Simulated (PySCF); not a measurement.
# Single-point calculation, with input and output: SiPH5

System: SiPH5, SMILES [SiH3]P.
Method: CISD/STO-3G, RHF (PySCF 2.14.0).

The geometry comes from this level: GFN2-xTB.

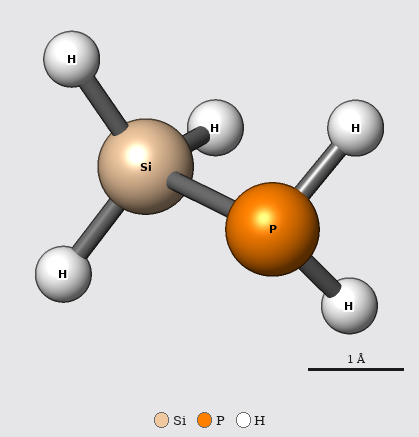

*The input geometry (ball-and-stick view, seen at a tilt).*

**Input (job.py)**
```python
# [SiH3]P
from pyscf import gto, scf, ci

molecule = gto.M(
    atom=[
    ('Si', (-0.640830, -0.361550, -0.395920)),
    ('P', (1.061310, -0.009120, 1.007680)),
    ('H', (-1.825500, -0.602940, 0.426340)),
    ('H', (-0.298920, -1.544330, -1.184630)),
    ('H', (-0.890510, 0.768910, -1.293660)),
    ('H', (0.664680, 1.260240, 1.387120)),
    ('H', (1.929760, 0.488790, 0.053060)),
],
    max_memory=1860,
    basis='sto-3g',
    charge=0,
    verbose=4,
)

calc0 = scf.RHF(molecule)
calc0.conv_tol = 1e-10
calc0.kernel()
if not calc0.converged:
    calc0 = calc0.newton().run(calc0.mo_coeff, calc0.mo_occ)

cisd = ci.CISD(calc0, frozen=10)
cisd.kernel()
etot = cisd.e_tot
print(f'total energy: {etot:.8f} hartree')
```

Command:
```bash
OMP_NUM_THREADS=1 python job.py
```

**The program's output**
```
PySCF version 2.14.0

[INPUT] num. atoms = 7
[INPUT] num. electrons = 34
[INPUT] charge = 0
[INPUT] spin (= nelec alpha-beta = 2S) = 0
[INPUT] symmetry False subgroup None
[INPUT] Mole.unit = angstrom
[INPUT] Symbol           X                Y                Z      unit          X                Y                Z       unit  Magmom
[INPUT]  1 Si    -0.640830000000  -0.361550000000  -0.395920000000 AA   -1.210993192405  -0.683230480336  -0.748180367238 Bohr   0.0
[INPUT]  2 P      1.061310000000  -0.009120000000   1.007680000000 AA    2.005585233262  -0.017234302256   1.904239221202 Bohr   0.0
[INPUT]  3 H     -1.825500000000  -0.602940000000   0.426340000000 AA   -3.449695040394  -1.139391469545   0.805665835947 Bohr   0.0
[INPUT]  4 H     -0.298920000000  -1.544330000000  -1.184630000000 AA   -0.564876933155  -2.918360745950  -2.238626258944 Bohr   0.0
[INPUT]  5 H     -0.890510000000   0.768910000000  -1.293660000000 AA   -1.682820011186   1.453029314439  -2.444663098305 Bohr   0.0
[INPUT]  6 H      0.664680000000   1.260240000000   1.387120000000 AA    1.256063160476   2.381508451222   2.621276901907 Bohr   0.0
[INPUT]  7 H      1.929760000000   0.488790000000   0.053060000000 AA    3.646717886141   0.923679232426   0.100268868169 Bohr   0.0

nuclear repulsion = 91.5029755101848
number of shells = 15
number of NR pGTOs = 69
number of NR cGTOs = 23
basis = sto-3g
ecp = {}

******** <class 'pyscf.scf.hf.RHF'> ********
method = RHF
initial guess = minao
damping factor = 0
level_shift factor = 0
DIIS = <class 'pyscf.scf.diis.CDIIS'>
diis_start_cycle = 1
diis_space = 8
diis_damp = 0
SCF conv_tol = 1e-10
SCF conv_tol_grad = None
SCF max_cycles = 50
direct_scf = True
direct_scf_tol = 1e-13
Set gradient conv threshold to 1e-05
Initial guess from minao.
init E= -624.799873490637
  HOMO = -0.240329185375441  LUMO = 0.277484050954622  gap/eV = 14.09042
cycle= 1 E= -625.411704253063  delta_E= -0.612  |g|= 0.156  |ddm|=  2.7
  HOMO = -0.24001042230747  LUMO = 0.412541731104051  gap/eV = 17.75685
cycle= 2 E= -625.423917635719  delta_E= -0.0122  |g|= 0.032  |ddm|= 0.321
  HOMO = -0.267528396989496  LUMO = 0.404249871748979  gap/eV = 18.28002
cycle= 3 E= -625.424405699479  delta_E= -0.000488  |g|= 0.00772  |ddm|= 0.0707
  HOMO = -0.267230737731283  LUMO = 0.404966705699003  gap/eV = 18.29142
cycle= 4 E= -625.424448915311  delta_E= -4.32e-05  |g|= 0.000951  |ddm|= 0.0258
  HOMO = -0.267081724011838  LUMO = 0.405347492705181  gap/eV = 18.29773
cycle= 5 E= -625.424449676421  delta_E= -7.61e-07  |g|= 0.000196  |ddm|= 0.00383
  HOMO = -0.267155028521032  LUMO = 0.405309343200484  gap/eV = 18.29869
cycle= 6 E= -625.424449709652  delta_E= -3.32e-08  |g|= 1.83e-05  |ddm|= 0.000894
  HOMO = -0.267156994377349  LUMO = 0.405312380224237  gap/eV = 18.29882
cycle= 7 E= -625.424449709954  delta_E= -3.01e-10  |g|= 3.81e-06  |ddm|= 7.18e-05
  HOMO = -0.267156451136439  LUMO = 0.405312299401187  gap/eV = 18.29881
cycle= 8 E= -625.424449709967  delta_E= -1.3e-11  |g|= 3.92e-07  |ddm|= 1.55e-05
  HOMO = -0.267156504110552  LUMO = 0.405312322368386  gap/eV = 18.29881
```

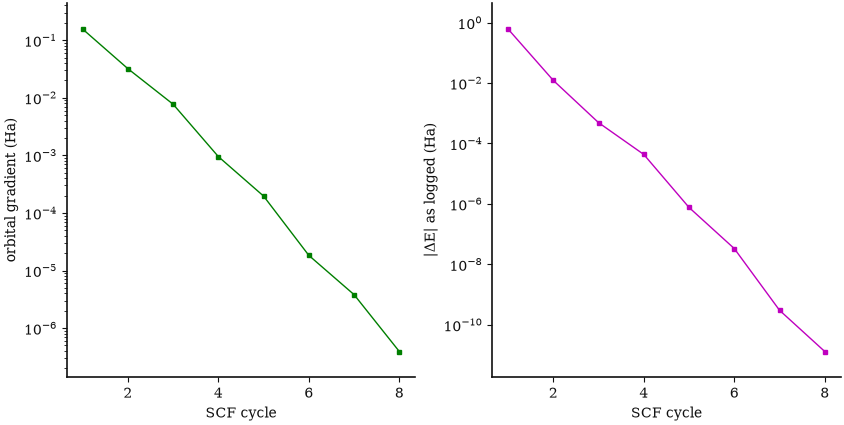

*Convergence of the self-consistent field: orbital gradient and size of the energy change against the SCF cycle.*

The residual falls at every step.

```
Extra cycle  E= -625.424449709967  delta_E= -4.55e-13  |g|= 1.33e-07  |ddm|= 1.03e-06
converged SCF energy = -625.424449709967

******** <class 'pyscf.ci.cisd.RCISD'> ********
CISD nocc = 7, nmo = 13
frozen orbitals 10
max_cycle = 50
direct = 0
conv_tol = 1e-09
max_cycle = 50
max_space = 12
lindep = 0
nroots = 1
Init t2, MP2 energy = -0.0760911616445033
RCISD converged
E(RCISD) = -625.5287825492393  E_corr = -0.1043328392719535
total energy: -625.52878255 hartree
```

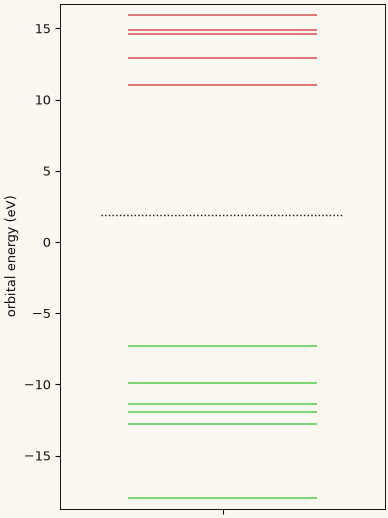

*Orbital energies near the frontier (SCF reference); the dotted line parts filled from empty levels, and levels within 0.02 eV of each other stand side by side.*

Highest filled −7.27 eV, lowest empty 11.03 eV, 18.30 eV apart.

**Summary**

| quantity | value |
| --- | --- |
| outcome | converged |
| total energy | −625.528783 hartree |
| SCF energy | −625.424450 hartree |
| correlation energy | −0.104333 hartree |
| basis functions | 23 |
| HOMO of the SCF reference | −7.27 eV |
| LUMO of the SCF reference | 11.03 eV |
| hardware | 1 thread of AMD EPYC (Zen 4), 16 GiB of memory available, shared host |
| wall time | 0.52 s |
| peak memory | 0.1 GiB |
